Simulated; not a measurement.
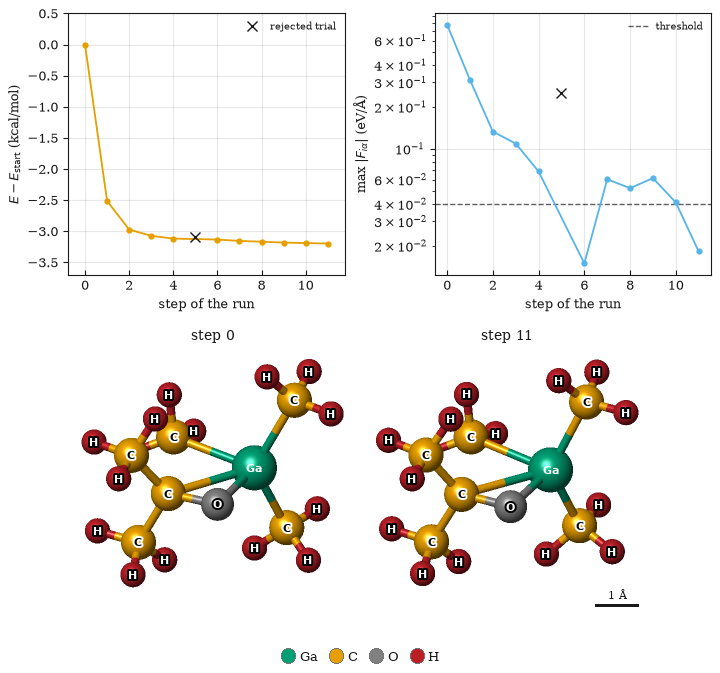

First and last geometry of a constrained relaxation of C₆H₁₅GaO, with the history of the run. Style: ball-and-stick. Shown at a tilt.

The reaction that was planned forms Ga1–O5, C2–C6 and breaks Ga1–C2 (atoms numbered from 1 in input order).

Method: RKS PBE0-D4/def2-SVP. (held fixed: the distance between atoms 1 (Ga) and 5 (O), the distance between atoms 2 (C) and 6 (C), the distance between atoms 1 (Ga) and 2 (C), counting from 1; force threshold 0.04 eV/Å; at most 150 steps)

### Did the run converge, and what did it change?

It converged. After 10 accepted moves (11 points after the start) the energy has fallen by 3.20 kcal/mol. Largest force component left free by the constraints: 0.78 eV/Å at the start, 0.018 eV/Å at the end. The line search rejected the trial step at point 5 of the run, counted from 0. The forces were under the threshold at step 6 (counted from 0), but the run went on from there. The atom that moves furthest after the best rigid fit is an H atom (0.36 Å). By element the largest moves are H 0.36 Å, Ga 0.10 Å, C 0.09 Å, O 0.06 Å. Some distances before and after: C–Ga 2.035 → 1.966 Å, C–Ga 2.347 → 2.374 Å, C–H 1.092 → 1.102 Å, C–O 1.295 → 1.301 Å. Among the angles between lasting bonds that change: Ga–C–H 88.0° → 82.8°, C–Ga–C 106.3° → 102.2°, C–Ga–O 105.9° → 109.1°. The run took about 18 s of wall time on a shared GPU.

Hardware: one NVIDIA H100 GPU, with 4 threads of AMD EPYC 7R13. The host and GPU were shared with other jobs. The program was a development build.
